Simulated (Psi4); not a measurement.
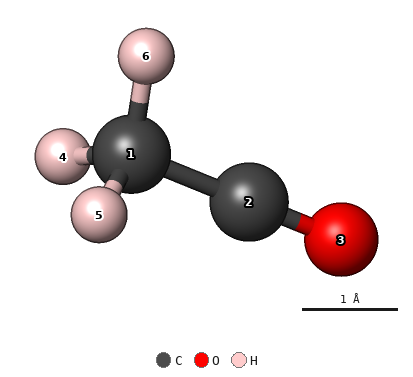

Figure 1. The structure (ball-and-stick view, seen at a tilt; atoms are numbered from 1 in the order of the input).

Run report: C$_{2}$H$_{3}$O (charge +1), energy and gradient calculation

System: C$_{2}$H$_{3}$O, charge +1.
Method: r2SCAN/def2-TZVP, RKS (Psi4 1.11).

The geometry comes from this level: PBE0-D4/def2-TZVP.

## Input file (job.json)
```
{
 "schema_name": "qcschema_input",
 "schema_version": 1,
 "molecule": {
  "schema_name": "qcschema_molecule",
  "schema_version": 2,
  "symbols": ["C", "C", "O", "H", "H", "H"],
  "geometry": [-0.60773592, 0.58279154, -0.36396125, 1.16728383, -1.1198517, 0.69919867, 2.5585002, -2.45286451, 1.53200097, -0.13927282, 0.84489655, -2.36820478, -2.50218636, -0.23810549, -0.15779213, -0.47639996, 2.38332259, 0.65856955],
  "molecular_charge": 1,
  "molecular_multiplicity": 1,
  "fix_symmetry": "c1",
  "fix_com": true,
  "fix_orientation": true
 },
 "driver": "gradient",
 "model": {
  "method": "r2scan",
  "basis": "def2-TZVP"
 },
 "keywords": {
  "puream": true,
  "e_convergence": 1e-09,
  "d_convergence": 1e-08,
  "scf_type": "pk",
  "dft_radial_points": 99,
  "dft_spherical_points": 590
 }
}
```

Run as:
```bash
psi4 --qcschema job.json -n 1 --memory 1600MB
```

## Log
```
Psi4 1.11 release

gradient() will perform analytic gradient computation.

   => Loading Basis Set <=

    Name: DEF2-TZVP
    Role: ORBITAL
    Keyword: BASIS

         ---------------------------------------------------------
                                   SCF
                              RKS Reference
                        1 Threads,   1525 MiB Core
         ---------------------------------------------------------

  ==> Geometry <==

    Molecular point group: c1
    Full point group: C1

    Geometry (in Bohr), charge = 1, multiplicity = 1:

       Center              X                  Y                   Z               Mass
    ------------   -----------------  -----------------  -----------------  -----------------
         C           -0.607735920000     0.582791540000    -0.363961250000    12.000000000000
         C            1.167283830000    -1.119851700000     0.699198670000    12.000000000000
         O            2.558500200000    -2.452864510000     1.532000970000    15.994914619570
         H           -0.139272820000     0.844896550000    -2.368204780000     1.007825032230
         H           -2.502186360000    -0.238105490000    -0.157792130000     1.007825032230
         H           -0.476399960000     2.383322590000     0.658569550000     1.007825032230

  Running in c1 symmetry.

  Rotational constants: A =      5.13074  B =      0.20124  C =      0.20124 [cm^-1]
  Rotational constants: A = 153815.79746  B =   6032.96193  C =   6032.95660 [MHz]
  Nuclear repulsion =   64.708135197237624

  Charge       = 1
  Multiplicity = 1
  Electrons    = 22
  Nalpha       = 11
  Nbeta        = 11

  ==> Algorithm <==

  SCF Algorithm Type is PK.
  DIIS enabled.
  MOM disabled.
  Fractional occupation disabled.
  Guess Type is SAD.
  Energy threshold   = 1.00e-09
  Density threshold  = 1.00e-08
  Integral threshold = 1.00e-12

  ==> Primary Basis <==

  Basis Set: DEF2-TZVP
    Blend: DEF2-TZVP
    Number of shells: 45
    Number of basis functions: 111
    Number of Cartesian functions: 126
    Spherical Harmonics?: true
    Max angular momentum: 3

  ==> DFT Potential <==

   => LibXC <=

    Version 7.1.2

   => Composite Functional: R2SCAN <=

    r2SCAN Meta-GGA XC Functional  (0.1021/acs.jpclett.0c02405)

    Deriv               =              1
    GGA                 =           TRUE
    Meta                =           TRUE

    Exchange Hybrid     =          FALSE
    MP2 Hybrid          =          FALSE

   => Exchange Functionals <=

    1.0000   XC_MGGA_X_R2SCAN

   => Correlation Functionals <=

    1.0000   XC_MGGA_C_R2SCAN

   => LibXC Density Thresholds  <==

    XC_MGGA_C_R2SCAN:  1.00E-15
    XC_MGGA_X_R2SCAN:  1.00E-11

   => Molecular Quadrature <=

    Radial Scheme          =       TREUTLER
    Pruning Scheme         =           NONE
    Nuclear Scheme         =       TREUTLER

    Blocking Scheme        =         OCTREE
    BS radius alpha        =              1
    Pruning alpha          =              1
    Radial Points          =             99
    Spherical Points       =            590
    Total Points           =         334856
    Total Blocks           =           2460
    Max Points             =            256
    Max Functions          =            110
    Weights Tolerance      =       1.00E-15

  ==> Integral Setup <==

  Using in-core PK algorithm.
   Calculation information:
      Number of atoms:                   6
      Number of AO shells:              45
      Number of primitives:             78
      Number of atomic orbitals:       126
      Number of basis functions:       111

      Integral cutoff                 1.00e-12
      Number of threads:                 1

  Performing in-core PK
  Using 38644872 doubles for integral storage.
  We computed 513318 shell quartets total.
  Whereas there are 536130 unique shell quartets.

  ==> DiskJK: Disk-Based J/K Matrices <==

    J tasked:                  Yes
    K tasked:                   No
    wK tasked:                  No
    Memory [MiB]:             1029
    Schwarz Cutoff:          1E-12

  Cached 4.8% of DFT collocation blocks in 0.105 [GiB].

  Minimum eigenvalue in the overlap matrix is 1.4311702881E-04.
  Reciprocal condition number of the overlap matrix is 1.9695969283E-05.
    Using symmetric orthogonalization.

  ==> Pre-Iterations <==

  SCF Guess: Superposition of Atomic Densities via on-the-fly atomic UHF (no occupation information).

   -------------------------
    Irrep   Nso     Nmo
   -------------------------
     A        111     111
   -------------------------
    Total     111     111
   -------------------------

  ==> Iterations <==

                        Total Energy        Delta E     RMS |[F,P]|

   @RKS iter SAD:  -152.73920510588968   -1.52739e+02   0.00000e+00
   @RKS iter   1:  -152.73116825818585    8.03685e-03   5.80634e-03 DIIS/ADIIS
   @RKS iter   2:  -152.66713066717278    6.40376e-02   6.52622e-03 DIIS/ADIIS
   @RKS iter   3:  -152.87477489151220   -2.07644e-01   2.37243e-03 DIIS/ADIIS
   @RKS iter   4:  -152.89846793207508   -2.36930e-02   7.96414e-04 DIIS/ADIIS
   @RKS iter   5:  -152.90147010137170   -3.00217e-03   1.29727e-04 DIIS/ADIIS
   @RKS iter   6:  -152.90157867049518   -1.08569e-04   2.70261e-05 DIIS
   @RKS iter   7:  -152.90158375112199   -5.08063e-06   2.73886e-06 DIIS
   @RKS iter   8:  -152.90158378725303   -3.61310e-08   1.90391e-07 DIIS
   @RKS iter   9:  -152.90158378743817   -1.85139e-10   2.81396e-08 DIIS
   @RKS iter  10:  -152.90158378744312   -4.94538e-12   1.02664e-08 DIIS
   @RKS iter  11:  -152.90158378744397   -8.52651e-13   5.67240e-10 DIIS
  Energy and wave function converged.

  ==> Post-Iterations <==

   Electrons on quadrature grid:
      Ntotal   =   21.9999999352 ; deviation = -6.479e-08

    Orbital Energies [Eh]
    ---------------------

    Doubly Occupied:

       1A    -19.346677     2A    -10.482104     3A    -10.350020
       4A     -1.420801     5A     -1.048876     6A     -0.801668
       7A     -0.748851     8A     -0.748847     9A     -0.741563
      10A     -0.662093    11A     -0.662081

    Virtual:

      12A     -0.335972    13A     -0.335971    14A     -0.188383
      15A     -0.115669    16A     -0.089062    17A     -0.089039
      18A     -0.049751    19A      0.002582    20A      0.002584
      21A      0.063222    22A      0.063227    23A      0.067869
      24A      0.158695    25A      0.257177    26A      0.263623
      27A      0.263634    28A      0.293945    29A      0.326585
      30A      0.326585    31A      0.381266    32A      0.385604
      33A      0.385688    34A      0.476691    35A      0.480110
      36A      0.480207    37A      0.635752    38A      0.728191
      39A      0.728216    40A      0.827614    41A      0.943333
      42A      0.943391    43A      1.037945    44A      1.131880
      45A      1.131897    46A      1.143431    47A      1.218305
      48A      1.218385    49A      1.239483    50A      1.307267
      51A      1.393114    52A      1.393168    53A      1.494910
      54A      1.722860    55A      1.722997    56A      1.797709
      57A      1.797871    58A      1.854459    59A      1.986157
      60A      2.082343    61A      2.082381    62A      2.153119
      63A      2.153207    64A      2.181658    65A      2.262253
      66A      2.262291    67A      2.374606    68A      2.377427
      69A      2.495904    70A      2.557450    71A      2.557662
      72A      2.602297    73A      2.602325    74A      2.699994
      75A      2.700343    76A      2.731896    77A      2.804929
      78A      2.866089    79A      2.866127    80A      2.983934
      81A      2.984124    82A      3.106062    83A      3.179540
      84A      3.311358    85A      3.469674    86A      3.469924
      87A      3.564943    88A      3.565159    89A      3.620258
      90A      3.833117    91A      3.833280    92A      4.144272
      93A      4.361436    94A      4.361547    95A      4.396411
      96A      4.912676    97A      4.913903    98A      5.098655
      99A      5.442127   100A      5.442161   101A      6.059088
     102A      6.059093   103A      6.414917   104A      6.414990
     105A      6.512246   106A      6.572721   107A      6.572722
     108A      7.099948   109A     22.120517   110A     23.040597
     111A     43.724807

    Final Occupation by Irrep:
              A
    DOCC [    11 ]
    NA   [    11 ]
    NB   [    11 ]

  @RKS Final Energy:  -152.90158378744397

   => Energetics <=

    Nuclear Repulsion Energy =             64.7081351972376240
    One-Electron Energy =                -328.0821962661091220
    Two-Electron Energy =                 130.5977431839005192
    DFT Exchange-Correlation Energy =     -20.1252659024730214
    Empirical Dispersion Energy =           0.0000000000000000
    VV10 Nonlocal Energy =                  0.0000000000000000
    Total Energy =                       -152.9015837874439683

Computation Completed

Properties will be evaluated at   0.000000,   0.000000,   0.000000 [a0]

Properties computed using the SCF density matrix

 Multipole Moments:

 ------------------------------------------------------------------------------------
     Multipole            Electronic (a.u.)      Nuclear  (a.u.)        Total (a.u.)
 ------------------------------------------------------------------------------------

 L = 1.  Multiply by 2.5417464519 to convert [e a0] to [Debye]
 Dipole X            :        -20.5655955           20.7074299            0.1418345
 Dipole Y            :         19.7189013          -19.8551634           -0.1362620
 Dipole Z            :        -12.3150204           12.4000049            0.0849845
 Magnitude           :                                                    0.2142586

 ------------------------------------------------------------------------------------

	total time  =         35 seconds =       0.58 minutes

         ------------------------------------------------------------
                                   SCF GRAD
         ------------------------------------------------------------

  ==> Geometry <==

    Molecular point group: c1
    Full point group: C1

    Geometry (in Bohr), charge = 1, multiplicity = 1:

       Center              X                  Y                   Z               Mass
    ------------   -----------------  -----------------  -----------------  -----------------
         C           -0.607735920000     0.582791540000    -0.363961250000    12.000000000000
         C            1.167283830000    -1.119851700000     0.699198670000    12.000000000000
         O            2.558500200000    -2.452864510000     1.532000970000    15.994914619570
         H           -0.139272820000     0.844896550000    -2.368204780000     1.007825032230
         H           -2.502186360000    -0.238105490000    -0.157792130000     1.007825032230
         H           -0.476399960000     2.383322590000     0.658569550000     1.007825032230

  Nuclear repulsion =   64.708135197237624

  ==> Basis Set <==

  Basis Set: DEF2-TZVP
    Blend: DEF2-TZVP
    Number of shells: 45
    Number of basis functions: 111
    Number of Cartesian functions: 126
    Spherical Harmonics?: true
    Max angular momentum: 3

  ==> DirectJKGrad: Integral-Direct SCF Gradients <==

    Gradient:                    1
    J tasked:                  Yes
    K tasked:                   No
    wK tasked:                  No
    Integrals threads:           1
    Schwarz Cutoff:          1E-12

  ==> DFT Potential <==

   => LibXC <=

    Version 7.1.2

   => Composite Functional: R2SCAN <=

    r2SCAN Meta-GGA XC Functional  (0.1021/acs.jpclett.0c02405)

    Deriv               =              1
    GGA                 =           TRUE
    Meta                =           TRUE

    Exchange Hybrid     =          FALSE
    MP2 Hybrid          =          FALSE

   => Exchange Functionals <=

    1.0000   XC_MGGA_X_R2SCAN

   => Correlation Functionals <=

    1.0000   XC_MGGA_C_R2SCAN

   => LibXC Density Thresholds  <==

    XC_MGGA_C_R2SCAN:  1.00E-15
    XC_MGGA_X_R2SCAN:  1.00E-11

   => Molecular Quadrature <=

    Radial Scheme          =       TREUTLER
    Pruning Scheme         =           NONE
    Nuclear Scheme         =       TREUTLER

    Blocking Scheme        =         OCTREE
    BS radius alpha        =              1
    Pruning alpha          =              1
    Radial Points          =             99
    Spherical Points       =            590
    Total Points           =         334856
    Total Blocks           =           2460
    Max Points             =            256
    Max Functions          =            110
    Weights Tolerance      =       1.00E-15

  -Total Gradient:
     Atom            X                  Y                   Z
    ------   -----------------  -----------------  -----------------
       1       -0.001681172352     0.001701509211    -0.001012514283
       2        0.011111381863    -0.010726539210     0.006678382289
       3       -0.009745527216     0.009377898258    -0.005846909096
       4        0.000109051410    -0.000125548723     0.000135619618
       5        0.000170859124    -0.000106510531     0.000071190448
       6        0.000118918759    -0.000201268243     0.000024536514

	total time  =         10 seconds =       0.17 minutes

    Psi4 run time: 0:00:44.94
```

## File result.json
```
{
 "driver": "gradient",
 "model": {
  "method": "r2scan",
  "basis": "def2-TZVP"
 },
 "success": true,
 "return_result": [-0.0016811723516828372, 0.0017015092114810795, -0.0010125142825879035, 0.011111381863186831, -0.01072653921035649, 0.006678382289182355, -0.009745527215649363, 0.009377898258217998, -0.0058469090963190196, 0.00010905140996662899, -0.00012554872334299277, 0.00013561961750468976, 0.00017085912366371359, -0.00010651053097340824, 7.119044758642848e-05, 0.00011891875854969439, -0.0002012682425286405, 2.453651362671616e-05],
 "properties": {
  "calcinfo_nbasis": 111,
  "calcinfo_nmo": 111,
  "calcinfo_nalpha": 11,
  "calcinfo_nbeta": 11,
  "calcinfo_natom": 6,
  "nuclear_repulsion_energy": 64.70813519723762,
  "return_energy": -152.90158378744397,
  "return_gradient": [-0.0016811723516828372, 0.0017015092114810795, -0.0010125142825879035, 0.011111381863186831, -0.01072653921035649, 0.006678382289182355, -0.009745527215649363, 0.009377898258217998, -0.0058469090963190196, 0.00010905140996662899, -0.00012554872334299277, 0.00013561961750468976, 0.00017085912366371359, -0.00010651053097340824, 7.119044758642848e-05, 0.00011891875854969439, -0.0002012682425286405, 2.453651362671616e-05],
  "scf_one_electron_energy": -328.0821962661091,
  "scf_two_electron_energy": 130.59774318390052,
  "scf_xc_energy": -20.12526590247302,
  "scf_dipole_moment": [0.1418344557441884, -0.13626204612281967, 0.0849845252167789],
  "scf_total_energy": -152.90158378744397,
  "scf_total_gradient": [-0.0016811723516828372, 0.0017015092114810795, -0.0010125142825879035, 0.011111381863186831, -0.01072653921035649, 0.006678382289182355, -0.009745527215649363, 0.009377898258217998, -0.0058469090963190196, 0.00010905140996662899, -0.00012554872334299277, 0.00013561961750468976, 0.00017085912366371359, -0.00010651053097340824, 7.119044758642848e-05, 0.00011891875854969439, -0.0002012682425286405, 2.453651362671616e-05],
  "scf_iterations": 11
 }
}
```

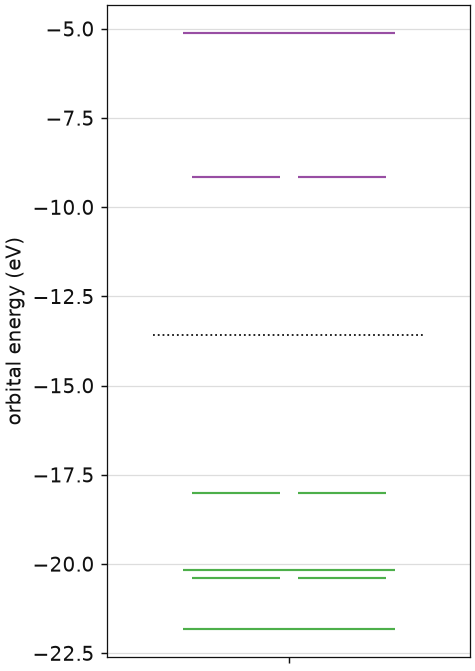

Figure 2. Orbital energies near the frontier; the dotted line parts filled from empty levels, and levels within 0.02 eV of each other stand side by side. Highest filled −18.02 eV, lowest empty −9.14 eV, 8.88 eV apart.

## Results in brief

```json
{"quantity": "outcome", "value": "converged"}
{"quantity": "total energy", "value": "−152.901584 hartree"}
{"quantity": "basis functions", "value": "111"}
{"quantity": "largest force", "value": "0.865 eV/Å"}
{"quantity": "HOMO", "value": "−18.02 eV"}
{"quantity": "LUMO", "value": "−9.14 eV"}
{"quantity": "hardware", "value": "1 thread of Intel Xeon (Granite Rapids), 12 GiB of memory available, shared host"}
{"quantity": "wall time", "value": "46 s"}
{"quantity": "peak memory", "value": "0.63 GiB"}
```
